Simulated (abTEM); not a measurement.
# Electron beams through FeSi along [001]

FeSi in the cubic space group P2₁3, a = 4.465 Å. A parallel beam of 200 keV electrons enters along [001]; the intensities behind ever thicker crystals come from a multislice simulation (abTEM), averaged over 3 snapshots of vibrating atoms. Each diffracted beam stands for itself alone; its equivalents by symmetry are as strong.

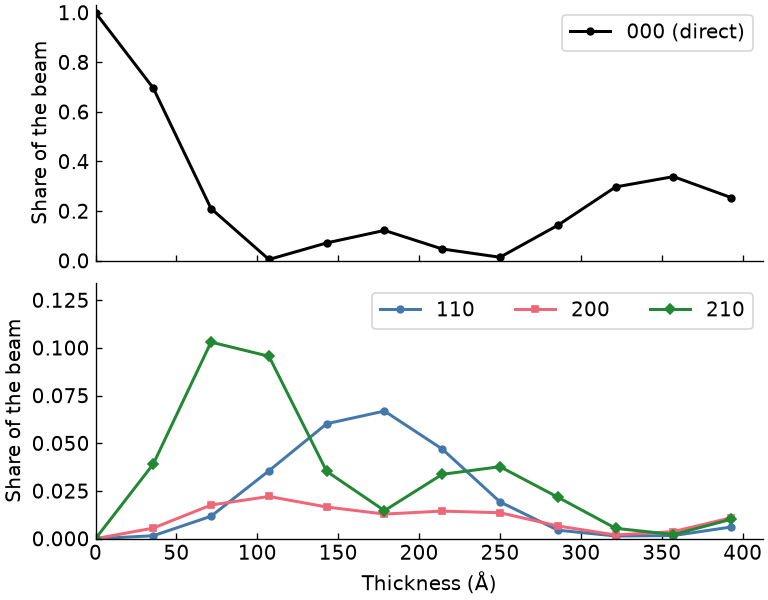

The direct beam falls to 1 % near 107 Å and is back at 12 % near 179 Å. This swing comes from repeated scattering: what leaves the direct beam returns to it further down. The strongest diffracted beam, 210, reaches 10.3 % at 71 Å. The points lie 36 Å apart, so quicker swings would not show.

The run (abTEM, diffraction pattern, FeSi) took 29 s on 1 thread of Arm Neoverse V1, shared host.
